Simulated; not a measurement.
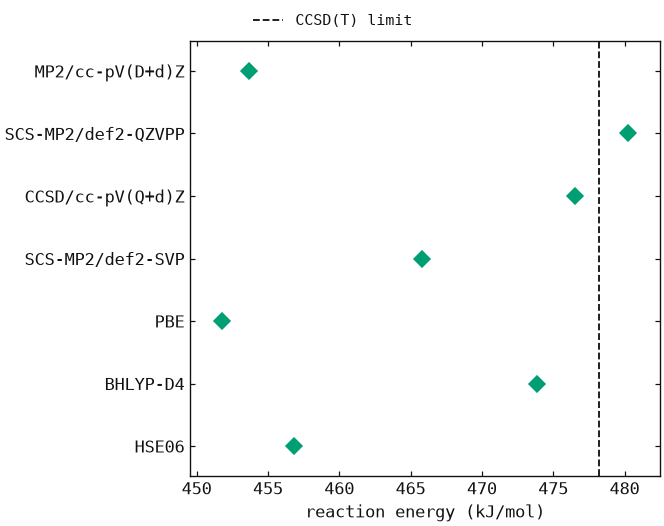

Electronic reaction energy of BHF₂ (FBF) → BF₂ (F[B]F) [doublet] + H ([H]) [doublet] (SMILES in brackets) at several levels (functionals in def2-TZVPP unless a basis is named), isolated molecules at PBE0-D4 triple-zeta geometries, minima by their frequencies, no zero-point or thermal terms. The line is frozen-core CCSD(T) at the basis limit (scheme: direct). No dispersion term is added to PBE and HSE06. The distance of MP2/cc-pV(D+d)Z, SCS-MP2/def2-QZVPP, CCSD/cc-pV(Q+d)Z and SCS-MP2/def2-SVP to the limit includes basis error. The limit lies 4.0 kJ/mol from CCSD(T)/def2-TZVPP, so the line itself is uncertain by a part of that.

### What do zero-point energy and temperature add?

Zero-point change −28.3 kJ/mol; at 298.15 K and 1 bar the CCSD(T) limit plus thermal terms gives an enthalpy of reaction of 456.0 and a free energy of 421.2 kJ/mol (harmonic PBE0-D4 modes, ideal gas).

### Which level comes closest to the line (CCSD(T) limit), and which misses most?

Closest CCSD/cc-pV(Q+d)Z (476.5 kJ/mol), against 478.2 kJ/mol; farthest PBE (451.8 kJ/mol).
